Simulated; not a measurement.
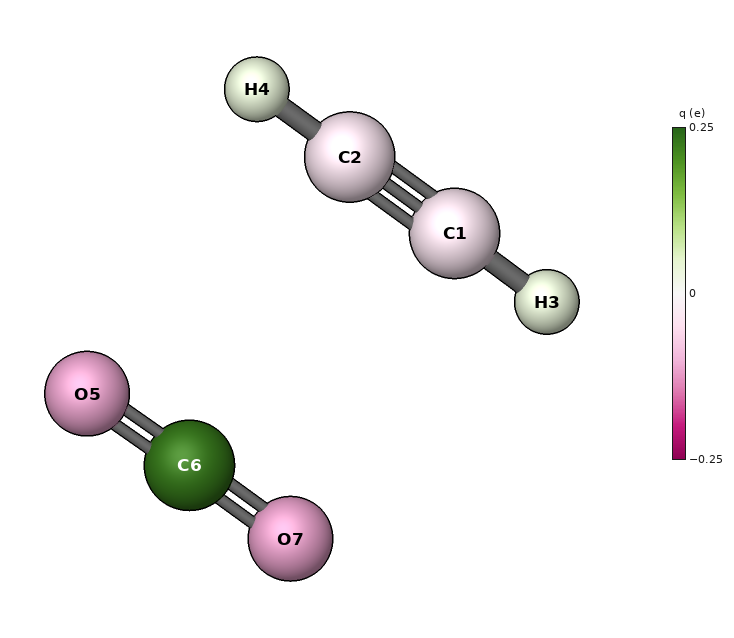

Atoms are coloured by their Mulliken charges. The computed structure is the end point of a PBE-D4/def2-SVP optimisation. No frequency run is at hand to confirm it as a minimum. Level of theory: RKS PBE-D4/def2-SVP.

Q: Which atom carries the highest charge (most positive or least negative)?

A: C6 (0.23 e).

Q: And the lowest?

A: O5, O7 (−0.11 e).

List the Mulliken charges.

```csv
atom,value (e)
C1,−0.04
C2,−0.04
H3,0.04
H4,0.04
O5,−0.11
C6,0.23
O7,−0.11
```

Mulliken values depend strongly on the basis set and can even reverse the polarity of a bond.

The run behind this (7 atoms in its input) needed 6 s of wall time on 4 threads of Intel Xeon 6975P-C. The host was shared, and the program was a development build.
